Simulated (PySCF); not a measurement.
NMR shielding calculation, with input and output: C$_{3}$H$_{3}$Cl$_{3}$Si

System: C$_{3}$H$_{3}$Cl$_{3}$Si, SMILES C=C=C[Si](Cl)(Cl)Cl.
Method: GIAO wB97X-D/pcSseg-1 NMR shielding, non-relativistic, IEF-PCM chloroform (PySCF 2.14.0).

The geometry comes from this level: PBE0-D3(BJ)/def2-SVP. Figures and captions count atoms from 1; the log counts them from 0 in places.

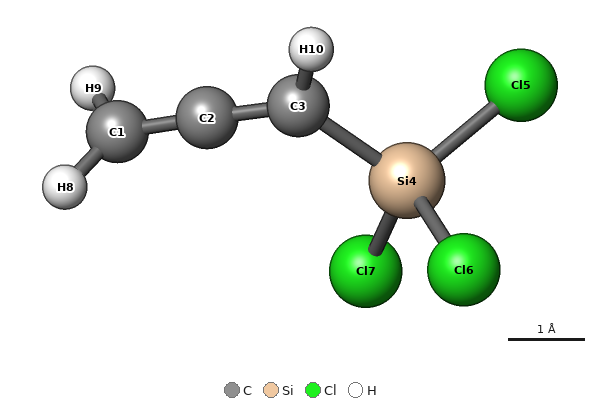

*The structure as given in the input (ball-and-stick view, seen at a tilt; atoms are numbered from 1 in the order of the input).*

Input file:
```
{"job": {"xc": "wB97X-D", "basis": "pcSseg-1", "solvent": "chloroform", "kind": "nmr", "pop": true}, "charge": 0, "multiplicity": 1}
C     -2.226484    -0.184883     0.304474
C     -1.068630    -0.100942    -0.292053
C      0.111099    -0.013825    -0.857135
Si     1.652889     0.150476     0.136636
Cl     2.969905    -1.336377    -0.375734
Cl     2.579212     1.940260    -0.246085
Cl     1.243141     0.033339     2.137345
H     -2.809459     0.714297     0.528875
H     -2.641399    -1.155450     0.593394
H      0.198608    -0.042242    -1.952243
```

The first line tells a small driver script what to run in PySCF; the rest is the geometry in Å.

Launched with:
```bash
OMP_NUM_THREADS=1 python <driver script> task.json out
```

What the program printed:
```
coarse grid: 11616 points
cycle   1  E = -1786.0600249833  dE =  9.732e-01  |g| = 4.839e-01  |ddm| = 3.284e+00
cycle   2  E = -1786.0888094887  dE = -2.878e-02  |g| = 4.294e-01  |ddm| = 1.024e+00
cycle   3  E = -1786.1325913371  dE = -4.378e-02  |g| = 3.599e-02  |ddm| = 4.526e-01
cycle   4  E = -1786.1328914868  dE = -3.001e-04  |g| = 2.425e-02  |ddm| = 6.288e-02
cycle   5  E = -1786.1330496646  dE = -1.582e-04  |g| = 4.800e-03  |ddm| = 2.470e-02
cycle   6  E = -1786.1330594190  dE = -9.754e-06  |g| = 9.804e-04  |ddm| = 8.724e-03
final grid: 96904 points
cycle   7  E = -1786.1894001391  dE = -1.460e-04  |g| = 6.584e-03  |ddm| = 4.736e-02
cycle   8  E = -1786.1894051368  dE = -4.998e-06  |g| = 5.212e-03  |ddm| = 1.383e-02
cycle   9  E = -1786.1894105281  dE = -5.391e-06  |g| = 7.687e-04  |ddm| = 4.849e-03
cycle  10  E = -1786.1894106547  dE = -1.266e-07  |g| = 2.945e-04  |ddm| = 8.907e-04
cycle  11  E = -1786.1894106788  dE = -2.412e-08  |g| = 6.790e-05  |ddm| = 3.715e-04
cycle  12  E = -1786.1894106806  dE = -1.771e-09  |g| = 2.177e-05  |ddm| = 1.400e-04
cycle  13  E = -1786.1894106808  dE = -1.974e-10  |g| = 5.914e-06  |ddm| = 3.799e-05
```

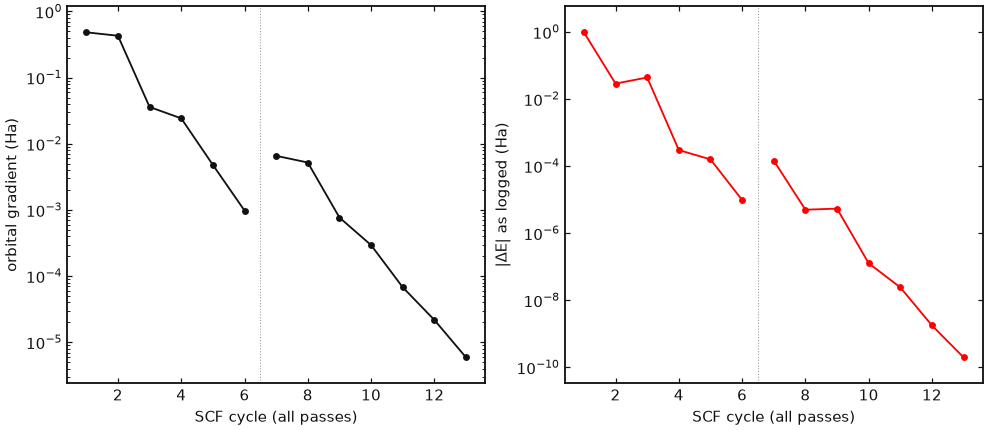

*Convergence of the self-consistent field: orbital gradient and size of the energy change against the SCF cycle. The dotted line marks the change from a coarse to the final integration grid.*

The first 6 cycles use a coarse grid, the final grid takes over at cycle 7, and the field converges after 13 cycles in all.

```
converged SCF energy = -1786.1894106808

GIAO shielding tensors (ppm)
atom      isotropic    diamagn.    paramagn.     s11        s22        s33       span
  0 C      103.791     261.620    -157.830      6.448    136.318    168.606    162.158
  1 C      -45.880     265.153    -311.033    -86.063    -61.471      9.894     95.957
  2 C       99.847     266.648    -166.801     24.376    120.766    154.400    130.024
  3 Si     327.187     875.462    -548.274    320.318    323.575    337.668     17.350
  4 Cl     804.444    1146.957    -342.513    686.159    756.033    971.140    284.981
  5 Cl     801.232    1147.037    -345.806    683.211    751.290    969.195    285.984
  6 Cl     835.694    1148.971    -313.276    704.209    826.153    976.721    272.512
  7 H       26.008      29.059      -3.051     23.865     24.272     29.887      6.022
  8 H       26.011      29.090      -3.079     23.813     24.313     29.905      6.092
  9 H       26.078      29.067      -2.989     23.111     26.466     28.656      5.545
```

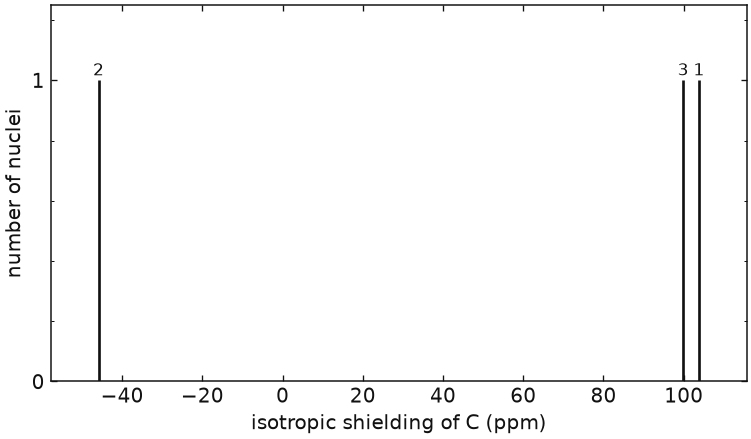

*Isotropic shieldings of the carbon nuclei in this fixed geometry, labelled by atom number; shielding grows to the right, so chemical shift grows to the left.*

The least shielded is C2 (−45.9 ppm), the most shielded C1 (103.8 ppm).

Key numbers:

- outcome: converged
- total energy: −1786.189411 hartree
- HOMO: −9.88 eV
- LUMO: 0.84 eV
- dipole moment: 3.17 D
- isotropic shielding, C: −45.9 to 103.8 ppm
- isotropic shielding, Si: 327.2 ppm
- isotropic shielding, Cl: 801.2 to 835.7 ppm
- isotropic shielding, H: 26.0 to 26.1 ppm
- hardware: 1 CPU thread, shared host
- wall time: 24 s
- peak memory: 0.99 GiB

Hardware used: one thread of Arm Neoverse V1. The machine was shared with other jobs.
